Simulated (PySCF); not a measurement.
# C6H9FSSi (SMILES CC#C/C(C)=C(\F)[SiH2]S): what the fields show

Input

```
{"job": {"kind": "nmr", "xc": "PBE0", "basis": "pcSseg-1"}, "charge": 0, "multiplicity": 1}
C     -3.882161    -0.180701    -0.726994
C     -2.462443    -0.044362    -0.510060
C     -1.278798     0.078928    -0.328632
C      0.114323     0.196927    -0.125265
C      0.630034     1.570154     0.169958
C      0.919393    -0.874236    -0.201844
F      0.345901    -2.088206    -0.466777
Si     2.786040    -1.014931     0.026660
S      3.810763     0.258752    -1.383774
H     -4.359732    -0.556157     0.178187
H     -4.066781    -0.884412    -1.538441
H     -4.319125     0.784073    -0.984245
H      0.168411     1.949268     1.081148
H      1.709610     1.568273     0.292206
H      0.364469     2.246846    -0.641714
H      3.238727    -0.509036     1.314510
H      3.155666    -2.397252    -0.242055
H      3.116944    -0.097608    -2.454044
```

Launched as:

```sh
OMP_NUM_THREADS=1 python probes_run.py task.json out
```

Geometry: GFN2-xTB.

The calculation used PBE0/pcSseg-1, SCF density, gas phase, non-relativistic in PySCF 2.14.0.

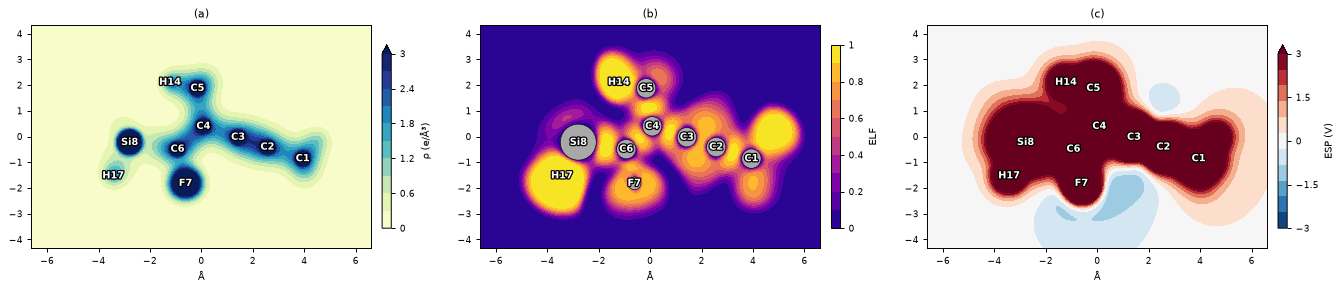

Figure 1. (a) electron density; (b) electron localisation function; (c) molecular electrostatic potential on the plane of atoms C5, C4 and C6. Grey discs cover the atomic cores in the ELF map.

Q: Read the bonding off the picture.

A: The section cuts through C, F, Si and H sites. C–C (1.20 Å): ρ is about 2.7 e/Å³ halfway; the ELF peaks at about 0.85 between the atoms; a multiple bond. C–F (1.37 Å): the density is about 2.1 e/Å³ at the midpoint, with its minimum of 1.7 e/Å³ about 0.5 Å from C; the ELF peaks at about 0.85 between the atoms, as expected for a polar covalent bond. C–Si (1.89 Å): the density is about 0.95 e/Å³ at the midpoint; the ELF peaks at about 1 between the atoms (a covalent bond). C–H (1.09 Å): the density is about 2 e/Å³ at the midpoint; the ELF climbs to about 1 towards the hydrogen, as it does in any bond to H; a covalent bond by its length. C–C (1.34 Å): ρ is about 2.3 e/Å³ halfway; the ELF peaks at about 0.95 between the atoms: a multiple bond. The ELF also peaks beside F7, away from the bonds: lone-pair regions. In this plane, outside the dense part of the molecule, the potential is most negative (−1.3 V) near F7.

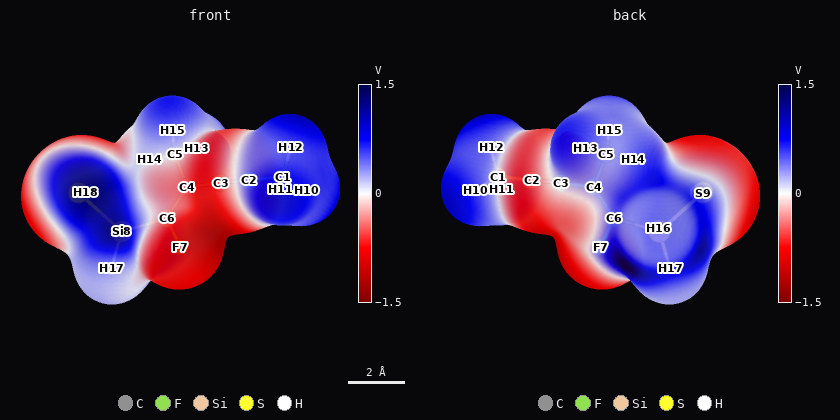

Figure 2. The electrostatic potential painted on the density surface at 0.002 e/bohr³, seen from the front and from behind; red is negative and blue positive.

Q: Describe the electrostatic potential map.

A: The most negative region (about −1.2 V, or −28 kcal/mol for a unit charge) lies over C3 and F7, the most positive (about +1.4 V, or +32 kcal/mol for a unit charge) over Si8 and H18.

Q: How polar is the molecule by this calculation?

A: Its dipole moment is 2.04 D.

Cost: the PBE0/pcSseg-1 NMR shielding run behind this (18 atoms in its input) took 92 s of wall time on one thread of Arm Neoverse N1, with a peak memory of 0.94 GiB. The host was shared with other jobs.
